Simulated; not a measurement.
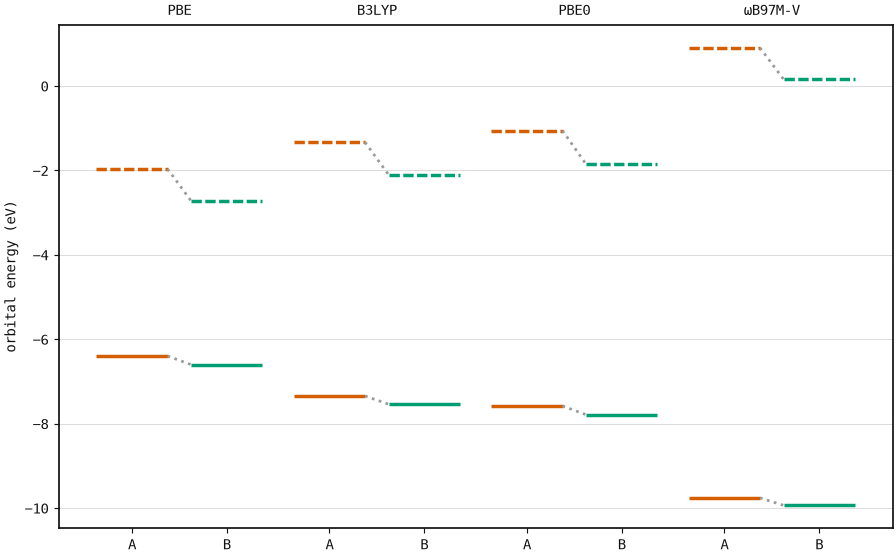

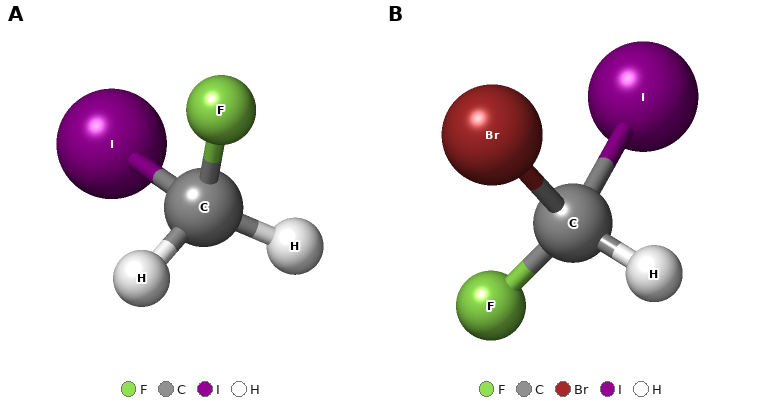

One change: A, CH₂FI (SMILES FCI), becomes B, CHBrFI (SMILES F[C@H](Br)I). H on C is replaced by Br. HOMO (solid) and LUMO (dashed) computed in def2-TZVPP at PBE0-D4/def2-TZVP geometries, both minima by their frequencies, gas phase. Empty levels above zero depend strongly on the basis.

### What does the change do to HOMO and LUMO?

PBE: the HOMO falls by 0.20 eV, the LUMO falls by 0.76 eV, and the separation goes from 4.43 to 3.87 eV. B3LYP: the HOMO falls by 0.20 eV, the LUMO falls by 0.78 eV, and the separation goes from 6.01 to 5.43 eV. PBE0: the HOMO falls by 0.21 eV, the LUMO falls by 0.80 eV, and the separation goes from 6.52 to 5.93 eV. ωB97M-V: the HOMO falls by 0.18 eV, the LUMO falls by 0.75 eV, and the separation goes from 10.66 to 10.09 eV.

### Do the functionals agree on the effect?

They agree on the direction for both levels; the HOMO shift lies between −0.21 and −0.18 eV and the LUMO shift between −0.80 and −0.75 eV, while the separations themselves differ by up to 6.2 eV between functionals.

Note: core potentials past krypton; spin-orbit coupling is left out, and with I it can shift these values.
